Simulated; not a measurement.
# Which axis? Three views of In₂O

In₂O (space group Pccm, No. 49), with a = 5.617 Å, b = 7.130 Å and c = 6.416 Å. This is the relaxed structure, by PBEsol.

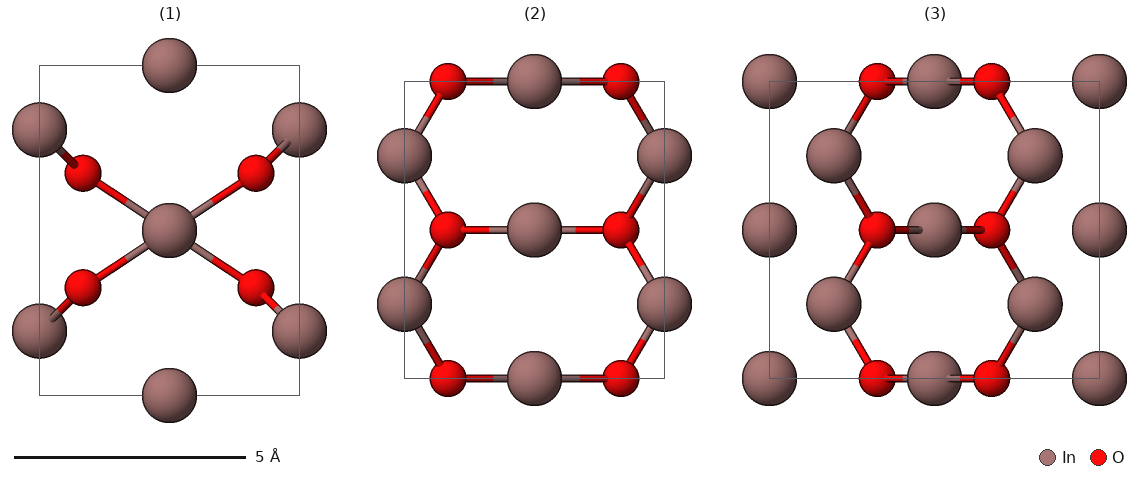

## Questions

1. Panel (1) looks down which axis?
2. Panel (2) looks down which axis?
3. Panel (3) looks down which axis?

## Answers

1. Down c: its outline is spanned by a and b (5.62 by 7.13 Å), which the scale bar confirms.
2. Down b: its outline is spanned by a and c (5.62 by 6.42 Å), which the scale bar confirms.
3. Down a: its outline is spanned by b and c (7.13 by 6.42 Å), which the scale bar confirms.

Atoms that lie behind one another merge in such a view: the 23 balls drawn show at 19 places down a, 13 places down b and 11 places down c.

The structure was constructed for the calculation and doesn't come from an experiment.

Run time: 4.3 min on 8 threads of Intel Xeon Platinum 8488C (Sapphire Rapids), shared host (cell relaxation, PBEsol, In2O, 12 atoms, k-mesh 8×6×6, cutoff 420 eV).
